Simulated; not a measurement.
# Ir(100) / 1 layer LiF / Ir(100) under bias

How does Ir(100) / 1 layer LiF / Ir(100) conduct as the bias rises, and where does the voltage fall?

Main program and level: unnamed code; plane-wave DFT, PBE+D3(BJ), PAW files; relaxation of a short slab with its lowest layers held; PAW set soft_1, in the first sound run; inputs show where later runs differ.

**1. The starting structure**

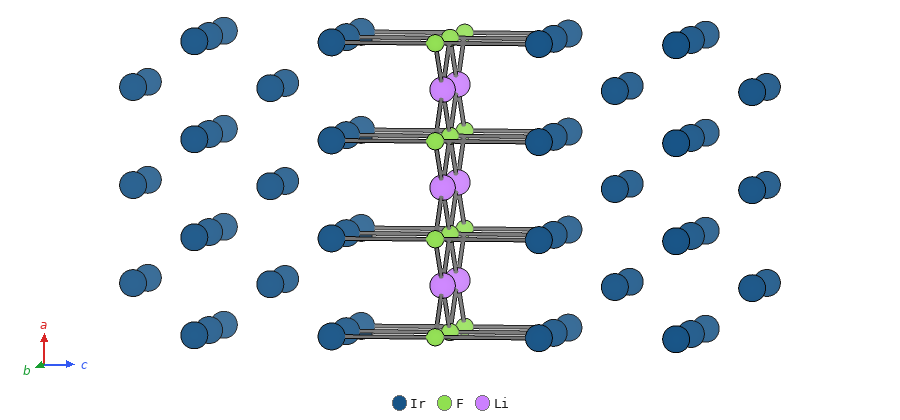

The cell as given, from the side, with the c axis across the page (iridium blue, fluorine green, lithium purple). 3×2×1 cells are drawn. Some periodic images of atoms are drawn too.

The cell holds 10 atoms: 8 Ir, 1 F and 1 Li. Cell: a = 2.715 Å, b = 2.715 Å, c = 32.318 Å, α = 90.0°, β = 90.0°, γ = 90.0°. It derives from LiF and Ir. Vacuum lies along c.

**2. Relaxing the junction's middle**

The distances at the junction aren't known in advance. A short slab of four layers a side finds them cheaply; its lowest layers are held. D3(BJ) dispersion is added in case the barrier binds weakly; it also acts between the metal's atoms, where it tends to overbind.

Input file input.yaml:

```yaml
crystal:
  lattice:
    - [2.7148657757, 0.0, 0.0]
    - [0.0, 2.7148657757, 0.0]
    - [0.0, 0.0, 32.3182]
  atoms:
    - { symbol: Ir, position: [0.5, 0.5, 0.185653904] }
    - { symbol: Ir, position: [0.0, 0.0, 0.2450538706] }
    - { symbol: Ir, position: [0.5, 0.5, 0.3044538372] }
    - { symbol: Ir, position: [0.0, 0.0, 0.3638538037] }
    - { symbol: F, position: [0.0, 0.0, 0.453586524] }
    - { symbol: Li, position: [0.5, 0.5, 0.453586524] }
    - { symbol: Ir, position: [0.0, 0.0, 0.5433192443] }
    - { symbol: Ir, position: [0.5, 0.5, 0.6027192108] }
    - { symbol: Ir, position: [0.0, 0.0, 0.6621191774] }
    - { symbol: Ir, position: [0.5, 0.5, 0.721519144] }
kpoints:
  mp_grid: { grid: [9, 9, 1] }
hamiltonian:
  xc: pbe
  dispersion: d3bj
  pseudopotentials: { kind: paw, paw: { folder: soft_1 } }
scf:
  occupations: { method: fermi_dirac, width: 0.1 }
relax:
  f_tol: 0.03
  max_steps: 80
  constraints: [{ sites: [0, 1] }]
output:
  write_potential: true
  write_density: true
  volumetric_format: npy
```

The run is started by

```sh
$ dft run input.yaml --threads 4 --pin off --max-ram 15360MiB --backend cpu --events-out ev --progress --plain --runs-dir out
```

Numbers of over 12 decimals in the logs are rounded to 6 here.

Output:

```text
Warning: crystal.symmetry: narrowed to the stabiliser of the relax constraints — unitary ops 16 → 8; lowered at sites 0, 1, 8, 9 (the operations that carried what is held of a site onto what its image site leaves free; the constrained walk keeps no symmetry that its constraints do not admit)
Engine: dft, aarch64-unknown-linux-gnu
Pseudopotentials: kind: paw
Pseudopotential: Ir, paw, valence charge 17, recommended cutoff 420 eV (normal), soft_1/Ir.paw
Pseudopotential: F, paw, valence charge 7, recommended cutoff 420 eV (normal), soft_1/F.paw
Pseudopotential: Li, paw, valence charge 3, recommended cutoff 420 eV (normal), soft_1/Li.paw
Functional definition: PBE
  parameter kappa = 0.804
  parameter beta = 0.066725
  exchange = pbe_x(kappa = kappa, mu = beta*pi^2/3)
  correlation = pbe_c(beta = beta)
Crystal: 10 atoms, lattice volume = 238.201 Å³
Basis set: ecut = 420 eV, 4745 PW (Γ), exchange–correlation on 40×40×450 points (8 copies of the dense FFT grid, shifted against one another)
Bands: 88, of which v1, the nominal top of the filled ones, is band 73 counted from 1 (72 counted from 0)
Symmetry: 8 space group operations
k-points: 15 of 81
Non-local potential: Ir, projectors of the file, l = 0: 3, l = 1: 2, l = 2: 2, l = 3: 1
Non-local potential: F, projectors of the file, l = 0: 2, l = 1: 2, l = 2: 1
Non-local potential: Li, projectors of the file, l = 0: 3, l = 1: 2, l = 2: 1
PAW form: soft (Blöchl's): semilocal exchange-correlation on the pseudo side does not see the compensation charge
PAW one-centre angular grid: Ir, 590 points (default); XC on 64 Gauss nodes
PAW one-centre angular grid: F, 110 points (default); XC on 64 Gauss nodes
PAW one-centre angular grid: Li, 110 points (default); XC on 96 Gauss nodes
Initial density: superposition of atomic densities (neutral atoms: chi_scale 0, normalization atom)
Initial wavefunctions: pseudopotential atomic-orbital guess
Functional: x = pbe(κ = 0.804, μ = 0.219515), c = pbe(β = 0.066725)
SCF iter   1: F=—  HF=-96512.513348 eV  |F-HF|=—  |Δ(HF+E_count)|=         —  Δρ=5.28e-2  dr2=2.49e1  ethr=3.10e-3  ⟨swp⟩=7.7  Hψ=5536  notcnv=0  defer=8
preconditioner: auto → LDOS  [metal: Δε(μ)=0.002 eV  Ē_g=6.801 eV  σ=0.100 eV  W_gap=0.01  n_scr=68 (ndim 8)  ℏωp=21.2 eV  f_vac=0.360  D(μ)=11.73/eV (n_scr^D=106)  β→1.0]
SCF iter   2: F=—  HF=-96511.252066 eV  |F-HF|=—  |Δ(HF+E_count)|=    1.26e0  Δρ=4.35e-2  dr2=4.34e0  ethr=3.10e-3  ⟨swp⟩=3.2  Hψ=3153  notcnv=0  defer=23
SCF iter   3: F=—  HF=-96510.342712 eV  |F-HF|=—  |Δ(HF+E_count)|=   9.09e-1  Δρ=1.42e-2  dr2=8.03e-1  ethr=2.97e-3  ⟨swp⟩=3.0  Hψ=2464  notcnv=0  defer=24
SCF iter   4: F=—  HF=-96510.193748 eV  |F-HF|=—  |Δ(HF+E_count)|=   1.49e-1  Δρ=3.38e-3  dr2=3.25e-2  ethr=5.50e-4  ⟨swp⟩=2.1  Hψ=2283  notcnv=0  defer=24
SCF iter   5: F=—  HF=-96510.187562 eV  |F-HF|=—  |Δ(HF+E_count)|=   6.19e-3  Δρ=9.63e-4  dr2=7.92e-3  ethr=2.22e-5  ⟨swp⟩=3.1  Hψ=2236  notcnv=0  defer=24
SCF iter   6: F=—  HF=-96510.187850 eV  |F-HF|=—  |Δ(HF+E_count)|=   2.89e-4  Δρ=4.58e-4  dr2=8.51e-4  ethr=5.43e-6  ⟨swp⟩=1.8  Hψ=1771  notcnv=0  defer=24
SCF iter   7: F=—  HF=-96510.187860 eV  |F-HF|=—  |Δ(HF+E_count)|=   9.76e-6  Δρ=1.04e-4  dr2=7.16e-5  ethr=5.83e-7  ⟨swp⟩=2.1  Hψ=1959  notcnv=0  defer=24
SCF iter   8: F=-96510.187855 eV  HF=-96510.187860 eV  |F-HF|=4.96e-6  |Δ(HF+E_count)|=   1.08e-7  Δρ=2.76e-5  dr2=7.87e-6  ethr=1.54e-8  ⟨swp⟩=13.6  Hψ=13651  notcnv=0
SCF 1 converged in 8 iterations: F = -96510.187855 eV  dr2 = 7.87e-6
  greatest PAW one-centre occupation: 1.000 electrons in one spin orbital (limit 2), on the Ir atom at site 7 (counted from 0), in its partial waves of l = 0
relax step   1: F+E_penalty+E_count = -96510.18785516 eV  Δ(F+E_penalty+E_count) = +0.000e0 eV  max|allowed force component| = 8.055e-1 eV/Å  Δτ_max = 0.0000 Å  (8 SCF iters, dr2 threshold 2.25e-5 eV, accepted)
Initial density: handed on by an earlier stage of this run
Initial wavefunctions: those handed on with the density
iter 1 solved again at ethr=2.36e-3 eV; its pass at ethr=3.10e-3 eV (dr2=3.44e0 eV) is discarded
SCF iter   1: F=—  HF=-96510.273055 eV  |F-HF|=—  |Δ(HF+E_count)|=         —  Δρ=1.11e-2  dr2=3.44e0  ethr=2.36e-3  ⟨swp⟩=1.0  Hψ=5055  notcnv=0  defer=7
preconditioner: auto → LDOS  [metal: Δε(μ)=0.013 eV  Ē_g=7.043 eV  σ=0.100 eV  W_gap=0.03  n_scr=68 (ndim 8)  ℏωp=21.5 eV  f_vac=0.371  D(μ)=12.32/eV (n_scr^D=114)  β→1.0]
SCF iter   2: F=—  HF=-96510.251137 eV  |F-HF|=—  |Δ(HF+E_count)|=   2.19e-2  Δρ=4.67e-3  dr2=1.76e-1  ethr=2.36e-3  ⟨swp⟩=2.0  Hψ=1652  notcnv=0  defer=7
SCF iter   3: F=—  HF=-96510.226954 eV  |F-HF|=—  |Δ(HF+E_count)|=   2.42e-2  Δρ=2.19e-3  dr2=2.71e-2  ethr=1.20e-4  ⟨swp⟩=2.9  Hψ=2613  notcnv=0  defer=20
SCF iter   4: F=—  HF=-96510.220549 eV  |F-HF|=—  |Δ(HF+E_count)|=   6.40e-3  Δρ=5.34e-4  dr2=2.89e-3  ethr=1.86e-5  ⟨swp⟩=2.7  Hψ=2375  notcnv=0  defer=23
SCF iter   5: F=—  HF=-96510.220385 eV  |F-HF|=—  |Δ(HF+E_count)|=   1.64e-4  Δρ=2.36e-4  dr2=4.76e-4  ethr=1.98e-6  ⟨swp⟩=2.4  Hψ=1945  notcnv=0  defer=23
SCF iter   6: F=—  HF=-96510.220411 eV  |F-HF|=—  |Δ(HF+E_count)|=   2.65e-5  Δρ=8.25e-5  dr2=4.72e-5  ethr=3.26e-7  ⟨swp⟩=1.7  Hψ=1457  notcnv=0  defer=23
SCF iter   7: F=-96510.220414 eV  HF=-96510.220414 eV  |F-HF|=7.21e-7  |Δ(HF+E_count)|=   2.97e-6  Δρ=1.65e-5  dr2=1.88e-6  ethr=2.78e-8  ⟨swp⟩=13.7  Hψ=12743  notcnv=0
SCF 2 converged in 7 iterations: F = -96510.220414 eV  dr2 = 1.88e-6
  Residual-converged pass: ⟨swp⟩=1.1  Hψ=1381  notcnv=0  max |occ|·‖R‖ = 7.0e-9 eV (tolerance 1.0e-8 eV)  dr2=1.88e-6  dr2_onsite=1.70e-8  max |Δocc| = 4.9e-11
  greatest PAW one-centre occupation: 1.000 electrons in one spin orbital (limit 2), on the Ir atom at site 8 (counted from 0), in its partial waves of l = 0
relax step   2: F+E_penalty+E_count = -96510.22041368 eV  Δ(F+E_penalty+E_count) = -3.256e-2 eV  max|allowed force component| = 7.890e-1 eV/Å  Δτ_max = 0.1942 Å  (7 SCF iters, dr2 threshold 4.06e-5 eV, accepted)
iter 1 solved again at ethr=7.69e-4 eV; its pass at ethr=3.10e-3 eV (dr2=1.12e0 eV) is discarded
SCF iter   1: F=—  HF=-96510.346499 eV  |F-HF|=—  |Δ(HF+E_count)|=         —  Δρ=1.10e-2  dr2=1.12e0  ethr=7.69e-4  ⟨swp⟩=1.5  Hψ=4991  notcnv=0  defer=15
preconditioner: auto → LDOS  [metal: Δε(μ)=0.026 eV  Ē_g=6.962 eV  σ=0.100 eV  W_gap=0.07  n_scr=68 (ndim 8)  ℏωp=21.5 eV  f_vac=0.371  D(μ)=12.32/eV (n_scr^D=114)  β→1.0]
SCF iter   2: F=—  HF=-96510.315554 eV  |F-HF|=—  |Δ(HF+E_count)|=   3.09e-2  Δρ=3.59e-3  dr2=1.27e-1  ethr=7.69e-4  ⟨swp⟩=2.1  Hψ=1781  notcnv=0  defer=15
SCF iter   3: F=—  HF=-96510.311288 eV  |F-HF|=—  |Δ(HF+E_count)|=   4.27e-3  Δρ=2.51e-3  dr2=2.52e-2  ethr=8.67e-5  ⟨swp⟩=2.3  Hψ=2420  notcnv=0  defer=20
SCF iter   4: F=—  HF=-96510.305028 eV  |F-HF|=—  |Δ(HF+E_count)|=   6.26e-3  Δρ=6.30e-4  dr2=2.41e-3  ethr=1.73e-5  ⟨swp⟩=2.9  Hψ=2442  notcnv=0  defer=20
SCF iter   5: F=—  HF=-96510.304745 eV  |F-HF|=—  |Δ(HF+E_count)|=   2.83e-4  Δρ=2.61e-4  dr2=1.92e-4  ethr=1.65e-6  ⟨swp⟩=2.5  Hψ=2094  notcnv=0  defer=20
SCF iter   6: F=-96510.304744 eV  HF=-96510.304766 eV  |F-HF|=2.14e-5  |Δ(HF+E_count)|=   2.02e-5  Δρ=7.92e-5  dr2=3.25e-5  ethr=2.66e-8  ⟨swp⟩=12.5  Hψ=13658  notcnv=0
SCF 3 converged in 6 iterations: F = -96510.304744 eV  dr2 = 3.25e-5
  greatest PAW one-centre occupation: 1.000 electrons in one spin orbital (limit 2), on the Ir atom at site 2 (counted from 0), in its partial waves of l = 0
relax step   3: F+E_penalty+E_count = -96510.30474413 eV  Δ(F+E_penalty+E_count) = -8.433e-2 eV  max|allowed force component| = 1.482e-1 eV/Å  Δτ_max = 0.1910 Å  (6 SCF iters, dr2 threshold 3.89e-5 eV, accepted)
[...]
relax step   4: F+E_penalty+E_count = -96510.33220371 eV  Δ(F+E_penalty+E_count) = -2.746e-2 eV  max|allowed force component| = 8.350e-2 eV/Å  Δτ_max = 0.1923 Å  (8 SCF iters, dr2 threshold 1.37e-6 eV, accepted)
[...]
relax step   5: F+E_penalty+E_count = -96510.35042884 eV  Δ(F+E_penalty+E_count) = -1.823e-2 eV  max|allowed force component| = 4.587e-2 eV/Å  Δτ_max = 0.1952 Å  (9 SCF iters, accepted)
[...]
relax step   6: F+E_penalty+E_count = -96510.35250809 eV  Δ(F+E_penalty+E_count) = -2.079e-3 eV  max|allowed force component| = 1.279e-2 eV/Å  Δτ_max = 0.1257 Å  (8 SCF iters, accepted)
SCF iter   1: F=—  HF=-96510.355470 eV  |F-HF|=—  |Δ(HF+E_count)|=         —  Δρ=2.55e-3  dr2=7.43e-2  ethr=6.76e-4  ⟨swp⟩=3.8  Hψ=2531  notcnv=0  defer=25
preconditioner: auto → LDOS  [metal: Δε(μ)=0.038 eV  Ē_g=7.092 eV  σ=0.100 eV  W_gap=0.10  n_scr=68 (ndim 8)  ℏωp=21.5 eV  f_vac=0.385  D(μ)=11.96/eV (n_scr^D=106)  β→1.0]
SCF iter   2: F=—  HF=-96510.353614 eV  |F-HF|=—  |Δ(HF+E_count)|=   1.86e-3  Δρ=7.96e-4  dr2=1.06e-2  ethr=5.09e-5  ⟨swp⟩=2.0  Hψ=2021  notcnv=0  defer=25
SCF iter   3: F=—  HF=-96510.353505 eV  |F-HF|=—  |Δ(HF+E_count)|=   1.09e-4  Δρ=6.95e-4  dr2=2.16e-3  ethr=7.25e-6  ⟨swp⟩=2.2  Hψ=2308  notcnv=0  defer=25
SCF iter   4: F=—  HF=-96510.352964 eV  |F-HF|=—  |Δ(HF+E_count)|=   5.41e-4  Δρ=1.43e-4  dr2=1.18e-4  ethr=1.48e-6  ⟨swp⟩=3.0  Hψ=2712  notcnv=0  defer=25
SCF iter   5: F=—  HF=-96510.352954 eV  |F-HF|=—  |Δ(HF+E_count)|=   9.89e-6  Δρ=5.96e-5  dr2=2.13e-5  ethr=8.11e-8  ⟨swp⟩=2.7  Hψ=2221  notcnv=0  defer=25
SCF iter   6: F=—  HF=-96510.352866 eV  |F-HF|=—  |Δ(HF+E_count)|=   8.80e-5  Δρ=2.05e-5  dr2=2.99e-6  ethr=1.46e-8  ⟨swp⟩=2.0  Hψ=1749  notcnv=0  defer=25
SCF iter   7: F=-96510.352866 eV  HF=-96510.352866 eV  |F-HF|=5.59e-9  |Δ(HF+E_count)|=   3.07e-7  Δρ=3.79e-6  dr2=6.80e-8  ethr=6.85e-11  ⟨swp⟩=10.7  Hψ=11472  notcnv=0
SCF 7 converged in 7 iterations: F = -96510.352866 eV  dr2 = 6.80e-8
relax step   7: F+E_penalty+E_count = -96510.35286614 eV  Δ(F+E_penalty+E_count) = -3.581e-4 eV  max|allowed force component| = 1.477e-2 eV/Å  Δτ_max = 0.0329 Å  (7 SCF iters, accepted)
NSCF: frozen V_eff on 15 k-points
the band table was solved once a step of the walk had ended and its energy, with any forces and stress, was formed, with the checks that follow a solve (6759 applications of the Hamiltonian). They found nothing against the state; the energy, forces and stress were not computed again (output.eigenvalues in the input reference)
WARN: The output density's exchange-correlation potential varies sharply where the density is thin. Do not read a vacuum level from v_tot or v_xc, or from such a field of the output density. On a cell that repeats whose density bears no net charge and no dipole along the vacuum's axis use v_es (v_loc + v_h of the components); under efield.dipole_correction with no amplitude use v_es + v_field, which holds any externa [...]
SCF converged after 7 iterations
Free energy (F): -96510.352866 eV
Harris-Foulkes:  -96510.352866 eV  (|F-HF|=5.59e-9)
Internal energy: -96509.970432 eV  (E = F + TS)
E sigma→0 (E₀):  -96510.161649 eV
Entropy (-TS):   -0.382434 eV (-38.243 meV/atom)
Fermi energy:    10.043919 eV
--- Per-component energies (eV) ---
  E_band       = -2817.890336
  E_kinetic    = 4530.369365
  E_local      = -235093.926181  (includes V_loc(G=0)·N_el)
  E_nonlocal   = 1589.374638
  E_hartree    = 115324.880880
  E_xc         = -1923.346076
  E_vxc        = -2157.452670  (∫ρ·V_xc dr)
  E_paw        = -74351.129912  (= ΣΔE_a)
  E_vpaw       = -2336.027709  (= ΣTr[D̂ρ^β])
  E_aug_tail   = 0.003773  (compensation charges beyond the density's cutoff)
  E_ewald      = 93418.768949
  E_disp       = -4.965868  (pairwise vdW)
  E_smearing   = -0.382434  (= −TS)
  E_closure    = 0.000000  (closes the sum)
  Σ components = -96510.352866   (vs F -96510.352866, Δ=0.00e0)
--- Forces (eV/Å), atoms counted from 1 ---
  atom   1  Ir     0.00000000     0.00000000     0.79079077
  atom   2  Ir    -0.00000000     0.00000000    -0.79326833
  atom   3  Ir    -0.00000000     0.00000000    -0.00193167
  atom   4  Ir     0.00000000    -0.00000000     0.00334354
  atom   5  F     -0.00000000    -0.00000000    -0.01044890
  atom   6  Li     0.00000000    -0.00000000     0.01476955
  atom   7  Ir     0.00000000    -0.00000000     0.00116817
  atom   8  Ir    -0.00000000     0.00000000    -0.01203897
  atom   9  Ir     0.00000000     0.00000000     0.00929252
  atom  10  Ir    -0.00000000    -0.00000000    -0.00154834
  max |Σ_I F_I| component: 1.28e-4 eV/Å
--- Band table (eV; the first three rows and the last of 15) ---
  k-point 0: bands = [... 69 lower, 9.7177, 9.8759, 9.8759, 9.8853, 9.8979, 9.8979, 10.0630, 10.7172, ... 11 higher]
  k-point 1: bands = [... 69 lower, 8.9922, 9.0120, 9.1920, 9.3241, 9.8490, 10.2054, 10.3181, 10.3561, ... 11 higher]
  k-point 2: bands = [... 69 lower, 8.9096, 9.0631, 9.0950, 9.3633, 9.9088, 9.9333, 10.1111, 10.1418, ... 11 higher]
  k-point 14: bands = [... 69 lower, 10.7983, 10.8266, 11.1861, 11.2416, 11.6646, 11.7071, 11.8961, 11.9509, ... 11 higher]
--- Relaxed structure (7 steps of the walk, 7 accepted, 0 SCFs on fresh bases) ---
  F+E_penalty+E_count = -96510.35286614 eV   max|allowed force component| = 1.477e-2 eV/Å
  atoms:
    - { symbol: Ir, position: [0.5, 0.5, 0.185654] }
    - { symbol: Ir, position: [0.0, 0.0, 0.245054] }
    - { symbol: Ir, position: [0.5, 0.5, 0.305003] }
    - { symbol: Ir, position: [-3.755699696652587e-18, 0.0, 0.362230] }
    - { symbol: F, position: [-2.4537333459642977e-17, 0, 0.442977] }
    - { symbol: Li, position: [0.5, 0.5, 0.442759] }
    - { symbol: Ir, position: [-4.4195160475457676e-17, 0, 0.524211] }
    - { symbol: Ir, position: [0.5, 0.5, 0.581315] }
    - { symbol: Ir, position: [-4.6736445148947196e-17, 0, 0.641912] }
    - { symbol: Ir, position: [0.5, 0.5, 0.698811] }
```

It took 65 s on 4 threads of Arm Neoverse V1, shared host; peak memory 0.85 GiB.

This run has no spin polarisation, although Ir can carry a moment.

Relaxation path:

| step | energy less that of the first step (eV) | largest force component (eV/Å) |
| --- | --- | --- |
| 1 | 0.0000 | 0.8055 |
| 2 | -0.0326 | 0.7890 |
| 3 | -0.1169 | 0.1482 |
| 4 | -0.1443 | 0.0835 |
| 5 | -0.1626 | 0.0459 |
| 6 | -0.1647 | 0.0128 |
| 7 | -0.1650 | 0.0148 |

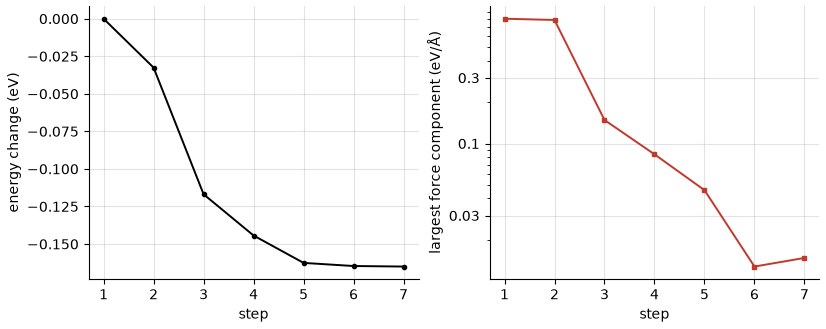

Energy and largest force along the relaxation.

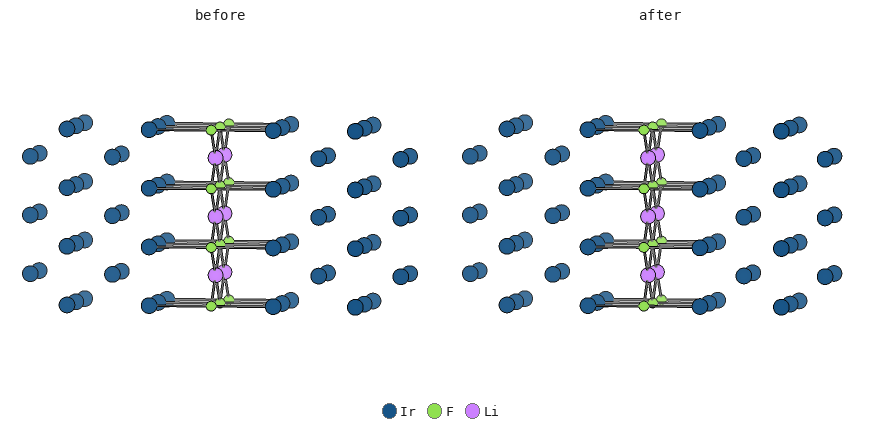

Before and after, at one scale.

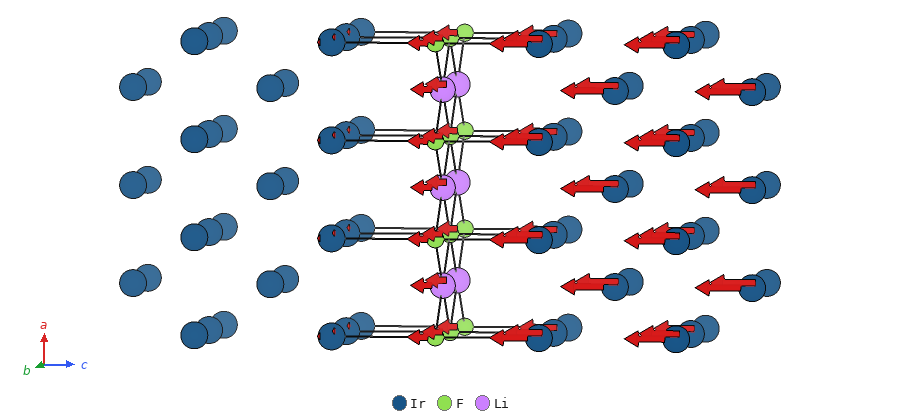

Displacements in the relaxation, exaggerated; the longest in the cell stands for 0.73 Å. 3×2×1 cells are drawn. Some periodic images of atoms are drawn too.

The atoms that moved most (Å):

| atom | dx | dy | dz | length |
| --- | --- | --- | --- | --- |
| Ir10 | 0.000 | 0.000 | -0.734 | 0.734 |
| Ir8 | 0.000 | 0.000 | -0.692 | 0.692 |
| Ir9 | 0.000 | 0.000 | -0.653 | 0.653 |
| Ir7 | 0.000 | 0.000 | -0.618 | 0.618 |
| Li6 | 0.000 | 0.000 | -0.350 | 0.350 |
| F5 | 0.000 | 0.000 | -0.343 | 0.343 |
| Ir4 | 0.000 | 0.000 | -0.052 | 0.052 |
| Ir3 | 0.000 | 0.000 | 0.018 | 0.018 |

Final coordinates:

```cif
data_structure
_symmetry_space_group_name_H-M 'P 1'
_symmetry_Int_Tables_number 1
_cell_length_a 2.7149
_cell_length_b 2.7149
_cell_length_c 32.3182
_cell_angle_alpha 90.000
_cell_angle_beta 90.000
_cell_angle_gamma 90.000
_cell_volume 238.20
loop_
_atom_site_label
_atom_site_type_symbol
_atom_site_fract_x
_atom_site_fract_y
_atom_site_fract_z
_atom_site_occupancy
Ir1 Ir 0.50000 0.50000 0.18565 1
Ir2 Ir 0.00000 0.00000 0.24505 1
Ir3 Ir 0.50000 0.50000 0.30500 1
Ir4 Ir 0.00000 0.00000 0.36223 1
F5 F 0.00000 0.00000 0.44298 1
Li6 Li 0.50000 0.50000 0.44276 1
Ir7 Ir 0.00000 0.00000 0.52421 1
Ir8 Ir 0.50000 0.50000 0.58131 1
Ir9 Ir 0.00000 0.00000 0.64191 1
Ir10 Ir 0.50000 0.50000 0.69881 1
```

This step gave:

```
free energy             : -96510.3529 eV
energy at zero smearing : -96510.1616 eV
Fermi energy            : 10.04 eV
```

The largest force component on a free atom ends at 0.015 eV/Å, under the tolerance of 0.03, after 7 steps.

[end of part 1 of 2]

[Logs are printed without paths, hosts, clocks, repeated set-up lines and the standing remarks that a program may print on its own settings, such as how far it seeks lower states.]

[Hosts, paths, dates, database ids (printed as entryN), source tags and the programs' standing remarks are cut or masked in the printed files.]
